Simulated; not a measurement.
# How well the gap of SnSSe/SnSSe (1T multilayer) can be computed, part 2 of 2

Wanted: the gap of SnSSe/SnSSe (1T multilayer) by functionals, hybrids and G0W0, carried to the basis limit, with what remains uncertain.

Density functionals, hybrids, G0W0, plane waves, PAW. Known limits of the many-body steps: not at the basis limit; coarse mesh for a sheet; no spin-orbit coupling.

So far. Step 3 (PBE bands): The gap is indirect, with the least direct gap 0.37 eV higher. Step 4 (PBE+SOC): The gap stands −0.13 eV against PBE.

### 5. HSE06

The screened hybrid is the usual rung above semilocal functionals: a quarter of exact exchange, cut off beyond a few ångström.

This step: DFT, HSE06, plane waves, PAW; PAW set soft_1.

File input.yaml:

```yaml
crystal:
  lattice:
    - [3.7538107982, 0.0, 0.0]
    - [-1.8769053991, 3.2508955122, 0.0]
    - [0.0, 0.0, 41.2]
  atoms:
    - { symbol: Sn, position: [0.0, 0.0, 0.4302469674] }
    - { symbol: S, position: [0.3333333333, 0.6666666667, 0.4656831609] }
    - { symbol: Se, position: [0.6666666667, 0.3333333333, 0.391043092] }
    - { symbol: Sn, position: [0.0, 0.0, 0.5735173922] }
    - { symbol: S, position: [0.3333333333, 0.6666666667, 0.608956908] }
    - { symbol: Se, position: [0.6666666667, 0.3333333333, 0.5343560143] }
  periodic: [true, true, false]
kpoints:
  mp_grid: { grid: [6, 6, 1] }
  band_path:
    path:
      - [0.0, 0.0, 0.0]
      - [0.5, 0.0, 0.0]
      - [0.3333333333, 0.3333333333, 0.0]
      - [0.05, 0.0, 0.0]
    npoints: 1
hamiltonian:
  xc: hse06
  pseudopotentials: { kind: paw, paw: { folder: soft_1 } }
scf:
  occupations: { method: fixed }
  n_extra_bands: 6
output:
  eigenvalues: true
```

Launch:

```
> dft run input.yaml --threads 4 --pin off --max-ram 17510MiB --backend cpu --events-out ev --progress --plain --runs-dir out
```

Numbers of over 12 decimals in the logs are rounded to 6 here.

Log:

```text
[...]
davidson cushion auto → on  (no smearing: the cushion is to keep the highest requested band from converging to the state above it; pin scf.eigensolver.cushion to override)
Crystal: 6 atoms, lattice volume = 502.774 Å³
Basis set: ecut = 420 eV, 9893 PW (Γ)
Bands: 42, of which v1, the nominal top of the filled ones, is band 36 counted from 1 (35 counted from 0)
Symmetry: 6 space group operations
[...]
k-points: 7 of 36 (time reversal used)
[...]
k-point 0: bands = [... 32 lower, -6.8661, -6.8661, -6.6542, -6.6542, -4.4805, -3.6553, -2.7218, -2.4102, ... 2 higher]
  k-point 1: bands = [... 32 lower, -7.9774, -7.1789, -6.9741, -6.7078, -3.7753, -3.4131, -1.9131, -1.4943, ... 2 higher]
  k-point 2: bands = [... 32 lower, -7.9464, -7.3680, -7.2723, -6.9404, -4.7232, -4.2948, -1.6607, -1.3171, ... 2 higher]
  k-point 6: bands = [... 32 lower, -8.3120, -8.1002, -7.5150, -7.3432, -4.3334, -3.5823, -0.7622, -0.6123, ... 2 higher]
  the weakly bound empty levels are not read free of the cell's end (exact_exchange)
[key lines of the parts left out:]
Free energy (F): -24805.190028 eV
Fermi energy:    -6.654213 eV
```

Wall time 4.8 min (4 threads of Arm Neoverse V1, shared host); peak memory 9.1 GiB.

Numbers from this step:

```
gap                             : 1.470 eV
valence top at                  : k = (0.050, 0.000, 0.000)
conduction bottom at            : M
least direct gap                : 1.884 eV
ionisation potential (top face) : 6.940 eV
electron affinity (top face)    : 5.470 eV
```

The gap stands +0.66 eV against PBE.

### 6. G0W0, 6×6×1 mesh, 246 empty bands, screening to 36 eV, PAW set soft_1 files

G0W0 replaces the xc potential by the self-energy, built once from these orbitals. Only a window of levels is corrected, while the sums run over the empty bands that the input names. This step takes PAW set soft_1 files.

This step: G0W0 on PBE, plane waves, PAW; PAW set soft_1.

input.yaml, as its differences from that of step 5:

```diff
@@ -15,11 +15,4 @@
   mp_grid: { grid: [6, 6, 1] }
-  band_path:
-    path:
-      - [0.0, 0.0, 0.0]
-      - [0.5, 0.0, 0.0]
-      - [0.3333333333, 0.3333333333, 0.0]
-      - [0.05, 0.0, 0.0]
-    npoints: 1
 hamiltonian:
-  xc: hse06
+  xc: pbe
   pseudopotentials: { kind: paw, paw: { folder: soft_1 } }
@@ -27,4 +20,7 @@
   occupations: { method: fixed }
-  n_extra_bands: 6
-output:
-  eigenvalues: true
+gw:
+  n_empty_bands: 246
+  ecut_chi: 36
+  qp_bands: [v2, c2]
+  qp_kpoints: band_edges
+  screening: { model: contour_deformation }
```

Log:

```text
[...]
Crystal: 6 atoms, lattice volume = 502.774 Å³
Basis set: ecut = 420 eV, 9893 PW (Γ)
Bands: 44, of which v1, the nominal top of the filled ones, is band 36 counted from 1 (35 counted from 0)
Symmetry: 6 space group operations
[...]
k-points: 7 of 36 (time reversal used)
[...]
1    38     -3.6980   -11.8398    -2.9652   -15.7434  0.7378    -2.7208    -2.7597  root
[...]
6    35     -6.8464   -17.5356     2.5179   -14.8792  0.7075    -6.9857    -6.9849  root
     6    36     -6.7219   -17.4052     2.2675   -15.0058  0.7208    -6.8544    -6.8538  root
     6    37     -4.5349   -10.8860    -2.7637   -14.4782  0.7463    -3.6800    -3.7064  root
     6    38     -3.8686   -11.4717    -3.0833   -15.4769  0.7288    -2.8945    -2.9466  root
[key lines of the parts left out:]
SCF converged after 12 iterations
Free energy (F): -24792.876062 eV
Fermi energy:    -6.116114 eV
```

Wall time 3.2 min (4 threads); peak memory 3.2 GiB.

This step gave:

```yaml
bands_summed: 282
plane_waves_in_the_screening_matrix: 227
g0w0_gap_on_the_mesh: 1.612 eV
k_of_the_valence_top: 0, 0, 0
k_of_the_conduction_bottom: 0, -0.5, 0
starting_gap_on_the_mesh: 0.8123 eV
least_direct_g0w0_gap_on_the_computed_points: 2.011 eV
```

The gap on the mesh goes from 0.81 eV to 1.61 eV, a correction of +0.80 eV. Between the two edge states, bare exchange in place of the xc potential would open the gap by 5.32 eV, and correlation takes back 4.52 eV.

### 7. G0W0, 6×6×1 mesh, 598 empty bands, screening to 65 eV, PAW set soft_1 files

Bands and screening cutoff are moved together, since each hides the error of the other.

input.yaml, as its differences from that of step 6:

```diff
@@ -20,5 +20,6 @@
   occupations: { method: fixed }
+  convergence: { dr2_threshold: 1.0e-10 }
 gw:
-  n_empty_bands: 246
-  ecut_chi: 36
+  n_empty_bands: 598
+  ecut_chi: 65.0
   qp_bands: [v2, c2]
```

Log:

```text
[...]
Crystal: 6 atoms, lattice volume = 502.774 Å³
Basis set: ecut = 420 eV, 9893 PW (Γ)
Bands: 44, of which v1, the nominal top of the filled ones, is band 36 counted from 1 (35 counted from 0)
Symmetry: 6 space group operations
[...]
k-points: 7 of 36 (time reversal used)
[...]
SCF iter   1: F=—  HF=-24793.675390 eV  |F-HF|=—  |Δ(HF+E_count)|=         —  Δρ=1.90e-2  dr2=2.94e0  ethr=3.10e-3  ⟨swp⟩=7.1  Hψ=1246  notcnv=0  defer=42
[...]
SCF iter  16: F=-24792.876062 eV  HF=-24792.876062 eV  |F-HF|=5.82e-11  |Δ(HF+E_count)|=  8.37e-11  Δρ=3.66e-8  dr2=1.26e-11  ethr=1.00e-12  ⟨swp⟩=22.9  Hψ=2002  notcnv=0
SCF 1 converged in 16 iterations: F = -24792.876062 eV  dr2 = 1.26e-11
[...]
G₀W₀ screening: q 1/7
[... further progress lines ...]
SCF converged after 16 iterations
Free energy (F): -24792.876062 eV
[...]
Internal energy: -24792.876062 eV  (E = F + TS)
E sigma→0 (E₀):  -24792.876062 eV
Fermi energy:    -6.116154 eV
[...]
--- Band table (eV; the first three rows and the last of 7) ---
  k-point 0: bands = [... 32 lower, -6.2835, -6.2835, -6.1162, -6.1162, -4.6998, -3.9076, -2.9820, -2.7159, ... 4 higher]
  k-point 1: bands = [... 32 lower, -7.3090, -6.5489, -6.3870, -6.1634, -4.0116, -3.6980, -2.2187, -1.8498 (-1.8497°), ... 4 higher]
  k-point 2: bands = [... 32 lower, -7.2342, -6.7279, -6.6598, -6.3709, -4.8777, -4.4978, -1.9829, -1.6681, ... 4 higher]
  k-point 6: bands = [... 32 lower, -7.5736, -7.4115, -6.8464, -6.7220, -4.5349, -3.8686, -1.1266, -1.0185, ... 4 higher]
  ° read free of the cell's end (the report's vacuum.weakly_bound_levels)
[...]
0    35     -6.1162   -17.6382     1.7270   -15.5677  0.7273    -6.4637    -6.4597  root
     0    36     -6.1162   -17.6382     1.7270   -15.5677  0.7273    -6.4637    -6.4597  root
     0    37     -4.6998   -11.5145    -2.8813   -14.9217  0.7602    -4.1669    -4.1739  root
     0    38     -3.9076   -11.6645    -3.1337   -15.3902  0.7478    -3.3010    -3.3155  root
     1    35     -6.3870   -17.6121     1.8007   -15.4686  0.7190    -6.7339    -6.7297  root
     1    36     -6.1634   -17.7049     1.7682   -15.6061  0.7235    -6.4976    -6.4939  root
     1    37     -4.0116   -11.7017    -3.1760   -15.4852  0.7380    -3.3908    -3.4040  root
     1    38     -3.6980   -11.8399    -3.2723   -15.7434  0.7320    -3.0518    -3.0668  root
     2    35     -6.6598   -17.5637     1.9426   -15.2622  0.7124    -7.0241    -7.0186  root
     2    36     -6.3709   -17.7022     1.8665   -15.4929  0.7182    -6.7180    -6.7137  root
     2    37     -4.8777   -11.0425    -2.9124   -14.4706  0.7477    -4.3546    -4.3621  root
     2    38     -4.4978   -10.7861    -3.1205   -14.4479  0.7444    -3.9469    -3.9565  root
     3    35     -6.7941   -17.5497     2.0083   -15.1748  0.7081    -7.1669    -7.1607  root
     3    36     -6.4840   -17.6972     1.9151   -15.4315  0.7155    -6.8395    -6.8346  root
     3    37     -5.3038   -10.9284    -2.7758   -14.1800  0.7498    -4.8224    -4.8280  root
     3    38     -4.9922   -11.0596    -2.8081   -14.3550  0.7482    -4.4985    -4.5048  root
     4    35     -6.7598   -17.1955     2.0743   -14.7253  0.7102    -7.1632    -7.1556  root
     4    36     -6.4003   -17.6904     1.9993   -15.3341  0.7178    -6.7618    -6.7573  root
     4    37     -4.0080   -11.8219    -3.2332   -15.6769  0.7296    -3.3698    -3.3862  root
     4    38     -3.8098   -11.7992    -3.2451   -15.6712  0.7297    -3.1641    -3.1830  root
     6    35     -6.8464   -17.5356     2.2725   -14.8793  0.7010    -7.2368    -7.2302  root
     6    36     -6.7220   -17.4052     2.0138   -15.0059  0.7144    -7.1138    -7.1075  root
     6    37     -4.5349   -10.8861    -3.0425   -14.4782  0.7411    -3.9756    -3.9853  root
     6    38     -3.8686   -11.4717    -3.3762   -15.4769  0.7235    -3.2170    -3.2396  root
```

It took 19 min on 4 threads; peak memory 8.1 GiB.

This step gave:

| Item | Value |
| --- | --- |
| bands summed | 634 |
| plane waves in the screening matrix | 637 |
| q-points in the mesh | 36 |
| G0W0 gap on the mesh | 1.632 eV |
| k of the valence top | 0, 0, 0 |
| k of the conduction bottom | 0, -0.5, 0 |
| starting gap on the mesh | 0.8123 eV |
| Z at the valence top | 0.7273 |
| Z at the conduction bottom | 0.7498 |
| least direct G0W0 gap on the computed points | 2.007 eV |

Against the run with 6×6×1 mesh, 246 empty bands, screening to 36 eV, PAW set soft_1 files, the gap moves by +0.02 eV.

Limits: finite bands, cutoff and mesh; coarse mesh for a sheet; no spin-orbit coupling. v1 is the top filled band, c1 the lowest empty one. The levels before and after the correction (eV, zero at the valence-band top of each column):

```tsv
	conduction bottom	valence top
Kohn-Sham	0.81	0.00
G0W0	1.63	0.00
```

```tsv
	level	occupation	energy (eV)
Kohn-Sham	Γ v2-v1	2	0.000
Kohn-Sham	Γ c1	0	1.416
Kohn-Sham	Γ c2	0	2.209
Kohn-Sham	(0 -0.5 0) v2	2	-0.678
Kohn-Sham	(0 -0.5 0) v1	2	-0.368
Kohn-Sham	(0 -0.5 0) c1	0	0.812
Kohn-Sham	(0 -0.5 0) c2	0	1.124
G0W0	Γ v2-v1	2	0.000
G0W0	Γ c1	0	2.286
G0W0	Γ c2	0	3.144
G0W0	(0 -0.5 0) v2	2	-0.701
G0W0	(0 -0.5 0) v1	2	-0.375
G0W0	(0 -0.5 0) c1	0	1.632
G0W0	(0 -0.5 0) c2	0	1.955
```

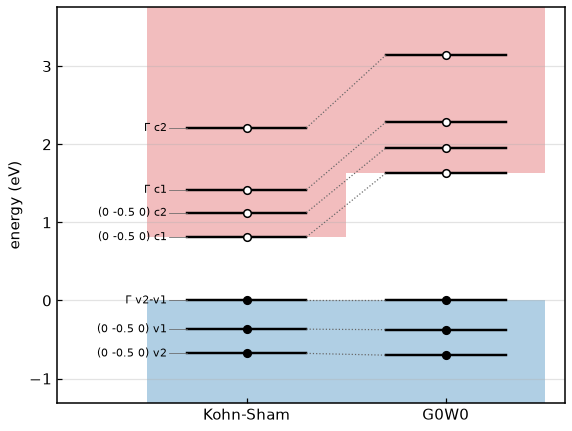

Levels before and after the correction. Shaded: valence and conduction bands. Filled marks are occupied levels, open marks empty ones.

The parts of the quasiparticle energy at the two band edges (eV; QP = start + Σx + Σc − Vxc):

```tsv
run	edge	start	Σx	Σc	Vxc	Z	QP
282 bands	valence top	-6.12	-17.64	2.02	-15.57	0.73	-6.17
282 bands	conduction bottom	-5.30	-10.93	-2.51	-14.18	0.75	-4.56
634 bands	valence top	-6.12	-17.64	1.73	-15.57	0.73	-6.46
634 bands	conduction bottom	-5.30	-10.93	-2.78	-14.18	0.75	-4.83
```

### 8. The ladder

Times are wall times on 4 threads of Arm Neoverse V1, shared host, good to a factor of about two. G0W0 rows are gaps on the mesh, lowered by the amount that the mesh misses the start's edges, a rough step that assumes the same correction there.

```tsv
level	gap (eV)	least direct gap (eV)	time
PBE	0.81	1.18	17 s
PBE+SOC	0.68	1.18	62 s
HSE06	1.47	1.88	4.8 min
G0W0@PBE (246 empty bands)	1.61	-	3.2 min
G0W0@PBE (598 empty bands)	1.63	-	19 min
```

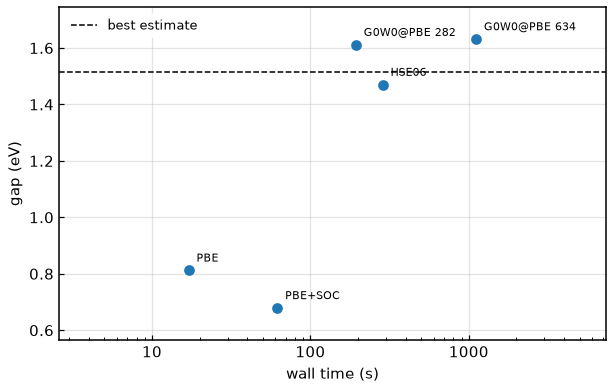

Result against wall time.

### 9. Adding up the best estimate

```tsv
term	eV	running total (eV)
G0W0 on the mesh, top rung	1.632	1.632
to the limit, by a line in one over the bands through the two top rungs	+0.016	1.648
spin-orbit change, from PBE	−0.133	1.515
```

### 10. Results

* PBE gap: 0.81 eV, indirect
* HSE06: 1.47 eV
* G0W0, top rung on the mesh: 1.63 eV
* best estimate, G0W0@PBE with spin-orbit change: 1.51 eV
* GW settings of the top rung: 6×6×1 mesh, 598 empty bands, screening to 65 eV, PAW set soft_1 files
* known limits: one-shot GW, static lattice; one k mesh, untested; coarse mesh for a sheet

What this shows: The best estimate for G0W0@PBE is 1.51 eV, indirect by PBE+SOC, against 0.68 eV at the start (both with spin-orbit coupling). The limit rests on the two highest rungs, unchecked by another pair. Among the functionals HSE06 comes nearest: −0.18 eV from the estimate without its spin-orbit term (1.65 eV). All runs took 29 min, 76 % of it in G0W0. The mesh in the plane is coarse for a sheet; gap and any exciton binding can still move on denser ones.

[Paths, hosts, dates, memory and timing lines, banners, echoed tables and standing remarks are left out of the program output.]

[Logs are printed without paths, hosts, clocks, repeated set-up lines and the standing remarks that a program may print on its own settings, such as how far it seeks lower states.]

[Runs of the session that timed out or met a known fault of the program may be left out.]

[Cells called generated may have been cut or substituted from an entry of the Crystallography Open Database or the Materials Project.]

[Hosts, paths, dates, database ids (printed as entryN), source tags and the programs' standing remarks are cut or masked in the printed files.]
